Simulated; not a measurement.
**Run report: SiC2, single-point calculation**

- system: SiC2 (6 atoms in the cell)
- method: DFT, r2SCAN, plane waves, PAW, no spin polarisation

The structure was built on a prototype by a generator. The geometry comes from this level: r2SCAN.

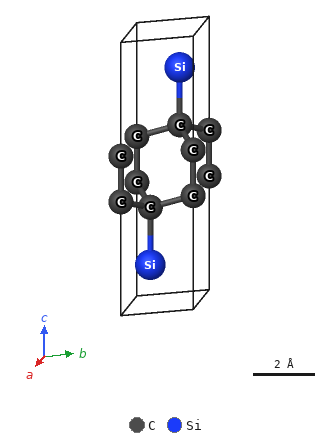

Figure 1. The input geometry (ball-and-stick view of the cell of the calculation, seen slightly off an axis). An atom can appear more than once, as a periodic image.

### Key numbers

- outcome: converged
- space group (tolerance 0.01 Å): P-3m1 (164)
- electrons treated: 24
- free energy: −2282.3506 eV
- Fermi energy: 11.659 eV
- band gap: none (metallic)
- pressure: 0.00 GPa
- largest force (length of the vector): 0.004 eV/Å
- hardware: 4 threads of Intel Xeon (Granite Rapids), 32 GiB of memory available, shared host
- wall time: 1.9 s (CPU time 6.5 s)
- peak memory: 0.54 GiB

### Input
```yaml
crystal:
  lattice:
    - [2.5295636113, 0.0, 0.0]
    - [-1.2647818057, 2.1906663479, 0.0]
    - [0.0, 0.0, 9.4401845763]
  atoms:
    - { symbol: C, position: [0.3333333333, 0.6666666667, 0.6350200126] }
    - { symbol: C, position: [0.0, 0.0, 0.4164041689] }
    - { symbol: Si, position: [0.6666666667, 0.3333333333, 0.1546651133] }
    - { symbol: C, position: [0.0, 0.0, 0.5835958311] }
    - { symbol: C, position: [0.6666666667, 0.3333333333, 0.3649799874] }
    - { symbol: Si, position: [0.3333333333, 0.6666666667, 0.8453348867] }
kpoints:
  mp_grid: { grid: [12, 12, 4] }
  band_path:
    path:
      - [0.0, 0.0, 0.0]
      - [0.5, 0.0, 0.0]
      - [0.3333333333, 0.3333333333, 0.0]
      - [0.0, 0.0, 0.5]
      - [0.5, 0.0, 0.5]
      - [0.3333333333, 0.3333333333, 0.5]
      - [0.3666666667, 0.2666666667, 0.0]
    npoints: 1
hamiltonian:
  xc: r2scan
scf:
  occupations: { method: fermi_dirac, width: 0.02 }
  n_extra_bands: 5
output:
  forces: true
  stress: true
  eigenvalues: true
```

Run as:
```bash
dft run input.yaml --threads 4 --pin off --max-ram 6451MiB --backend cpu --events-out ev --progress --plain --runs-dir out
```

### What the program printed
```
scf.n_extra_bands = 5 over 12 filled bands (N_el = 24.0): the run solves 17 bands
Engine: dft, x86_64-unknown-linux-gnu
Pseudopotentials: kind: paw
Pseudopotential: C, paw, valence charge 4, recommended cutoff 500 eV (meta_gga), C.paw
Pseudopotential: Si, paw, valence charge 4, recommended cutoff 500 eV (meta_gga), Si.paw
Functional definition: r2SCAN
  parameter k0 = 0.174
  parameter k1 = 0.065
  parameter a1 = 4.9479
  exchange = r2scan_x(k0 = k0, k1 = k1, a1 = a1)
  correlation = r2scan_c
Crystal: 6 atoms, lattice volume = 52.312 Å³
Basis set: ecut = 500 eV, 1313 PW (Γ), exchange–correlation on 80×80×288 points (64 copies of the dense FFT grid, shifted against one another)
Bands: 17, of which v1, the nominal top of the filled ones, is band 12 counted from 1 (11 counted from 0)
Symmetry: 12 space group operations
Space group: P-3m1 (ITA 164), of the structure as read, at distance tolerance 3.7e-5 Å
k-points: 69 of 576
Non-local potential: C, projectors of the file, l = 0: 2, l = 1: 2, l = 2: 1
Non-local potential: Si, projectors of the file, l = 0: 2, l = 1: 2, l = 2: 2
PAW form: soft (Blöchl's): semilocal exchange-correlation on the pseudo side does not see the compensation charge
PAW frozen core: C, regenerated for the run's functional (the file was generated under x = pbe(κ = 0.804, μ = 0.2195149727645171), c = pbe(β = 0.06672455060314922))
PAW frozen core: Si, regenerated for the run's functional (the file was generated under x = pbe(κ = 0.804, μ = 0.2195149727645171), c = pbe(β = 0.06672455060314922))
PAW one-centre angular grid: C, 302 points (default); XC on 239 of its mesh's 2573 points in the sphere
PAW one-centre angular grid: Si, 302 points (default); XC on 160 Gauss nodes
Initial density: superposition of atomic densities (neutral atoms: chi_scale 0, normalization atom), corrected by the library's trained network
Initial wavefunctions: pseudopotential atomic-orbital guess
Functional: x = r2scan, c = r2scan; τ floored in thin density (d = 2e-4 eV/Å³)
SCF iter   1: F=—  HF=-2282.234411 eV  |F-HF|=—  |Δ(HF+E_count)|=         —  Δρ=9.25e-3  dr2=2.06e-1  dr2_τ=7.32e-1  ethr=1.77e-3  ⟨swp⟩=7.1  Hψ=7551  notcnv=0
preconditioner: auto → none  [insulator: Δε(μ)=0.068 eV  Ē_g=13.279 eV  σ=0.020 eV  W_gap=0.63  n_scr=6 (ndim 8)  ℏωp=25.2 eV  f_vac=0.000  D(μ)=0.79/eV (n_scr^D=4)  ε∞_Penn≈4.6]
SCF iter   2: F=—  HF=-2282.466373 eV  |F-HF|=—  |Δ(HF+E_count)|=   2.32e-1  Δρ=1.37e-2  dr2=8.06e-1  dr2_τ=5.10e-3  ethr=8.59e-4  ⟨swp⟩=3.9  Hψ=3029  notcnv=0  defer=54  recentre
SCF iter   3: F=—  HF=-2282.352834 eV  |F-HF|=—  |Δ(HF+E_count)|=   1.14e-1  Δρ=5.73e-3  dr2=2.29e-2  dr2_τ=2.96e-4  ethr=8.59e-4  ⟨swp⟩=3.1  Hψ=2291  notcnv=0  defer=60
SCF iter   4: F=—  HF=-2282.350816 eV  |F-HF|=—  |Δ(HF+E_count)|=   2.02e-3  Δρ=1.04e-3  dr2=2.13e-3  dr2_τ=4.21e-5  ethr=9.54e-5  ⟨swp⟩=3.0  Hψ=2256  notcnv=0  defer=55
SCF iter   5: F=—  HF=-2282.350617 eV  |F-HF|=—  |Δ(HF+E_count)|=   1.99e-4  Δρ=3.55e-4  dr2=1.43e-4  dr2_τ=2.56e-6  ethr=8.89e-6  ⟨swp⟩=2.5  Hψ=1713  notcnv=0  defer=55
SCF iter   6: F=—  HF=-2282.350609 eV  |F-HF|=—  |Δ(HF+E_count)|=   7.90e-6  Δρ=1.56e-4  dr2=7.09e-6  dr2_τ=6.74e-7  ethr=5.94e-7  ⟨swp⟩=2.1  Hψ=1438  notcnv=0  defer=55
SCF iter   7: F=—  HF=-2282.350616 eV  |F-HF|=—  |Δ(HF+E_count)|=   6.98e-6  Δρ=3.89e-5  dr2=1.07e-6  dr2_τ=8.59e-8  ethr=2.95e-8  ⟨swp⟩=2.1  Hψ=1868  notcnv=0  defer=55
SCF iter   8: F=-2282.350616 eV  HF=-2282.350616 eV  |F-HF|=3.19e-8  |Δ(HF+E_count)|=   5.04e-7  Δρ=8.90e-6  dr2=3.28e-8  dr2_τ=6.44e-10  ethr=4.17e-10  ⟨swp⟩=7.4  Hψ=6367  notcnv=0
SCF 1 converged in 8 iterations: F = -2282.350616 eV  dr2 = 3.28e-8
  greatest PAW one-centre occupation: 0.661 electrons in one spin orbital (limit 2), on the C atom at site 4 (counted from 0), in its partial waves of l = 0
```

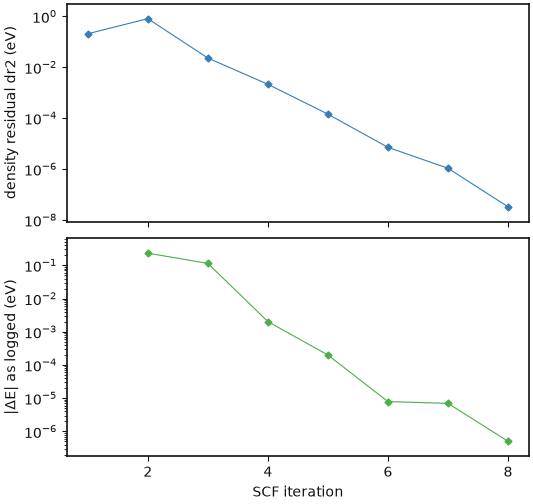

Figure 2. Convergence of the self-consistent field: density residual dr2 and size of the energy change against the SCF iteration. The residual comes down, with one marked jump up, by a factor of about 4, at step 2.

```
NSCF: frozen V_eff on 7 k-points
SCF converged after 8 iterations
Free energy (F): -2282.350616 eV
Harris-Foulkes:  -2282.350616 eV  (|F-HF|=3.19e-8)
Internal energy: -2282.349471 eV  (E = F + TS)
E sigma→0 (E₀):  -2282.350044 eV
Entropy (-TS):   -0.001145 eV (-0.191 meV/atom)
Fermi energy:    11.658630 eV
--- Per-component energies (eV) ---
  E_band       = 78.240164
  E_kinetic    = 450.522686
  E_local      = -1157.345198  (includes V_loc(G=0)·N_el)
  E_nonlocal   = 153.830535
  E_hartree    = 505.046622
  E_xc         = -295.983737
  E_vxc        = -366.699246  (∫ρ·V_xc dr)
  E_paw        = -1441.081394  (= ΣΔE_a)
  E_vpaw       = -30.367636  (= ΣTr[D̂ρ^β])
  E_aug_tail   = 0.000025  (compensation charges beyond the density's cutoff)
  E_vtau       = 18.209846  (kinetic-family band-sum trace: ∫τ·v_τ [+ j·A + Jᵃ·Aᵃ] dr)
  E_ewald      = -497.087050
  E_core_change = -0.251961  (= ΣΔE_core)
  E_smearing   = -0.001145  (= −TS)
  E_closure    = -0.000000  (closes the sum)
  Σ components = -2282.350616   (vs F -2282.350616, Δ=0.00e0)
--- Forces (eV/Å), atoms counted from 1 ---
  atom   1  C     -0.00000000     0.00000000    -0.00234406
  atom   2  C     -0.00000000     0.00000000     0.00391457
  atom   3  Si    -0.00000000     0.00000000    -0.00096911
  atom   4  C      0.00000000    -0.00000000    -0.00391457
  atom   5  C      0.00000000    -0.00000000     0.00234406
  atom   6  Si    -0.00000000    -0.00000000     0.00096911
  max |Σ_I F_I| component: 4.63e-18 eV/Å
--- Stress (GPa, compression-positive) ---
        0.006316       0.000000      -0.000000
        0.000000       0.006316       0.000000
       -0.000000       0.000000      -0.016177
  P = ⅓ Tr σ = -0.0012 GPa (-0.012 kbar)
--- Band table (eV; the first three rows and the last of 69) ---
  k-point 0: bands = ["-10.1714", "-7.5891", "-3.1704", "-1.0079", "0.6823", "6.6746", "7.7793", "9.0195", "9.0195", "10.4162", "10.4162", "14.8166", "16.6890", "18.3800", "18.3800", "19.7549", "19.7549"]
  k-point 1: bands = ["-10.1706", "-7.5961", "-2.9790", "-1.5682", "1.3672", "5.3930", "9.0195", "9.0195", "9.2501", "10.4162", "10.4162", "13.5623", "17.6452", "18.3795", "18.3795", "19.7557", "19.7557"]
  k-point 2: bands = ["-10.1699", "-7.6030", "-2.5830", "-2.2026", "2.0766", "4.4653", "9.0195", "9.0195", "10.4162", "10.4162", "10.7113", "12.1266", "18.3434", "18.3791", "18.3791", "19.7565", "19.7565"]
  k-point 68: bands = ["-3.3416", "-1.7093", "-1.7093", "-0.2024", "2.0899", "2.0899", "5.2275", "6.6121", "6.6121", "7.8348", "7.9543", "7.9543", "9.2436", "12.0603", "12.0603", "17.2624", "17.4283"]
```
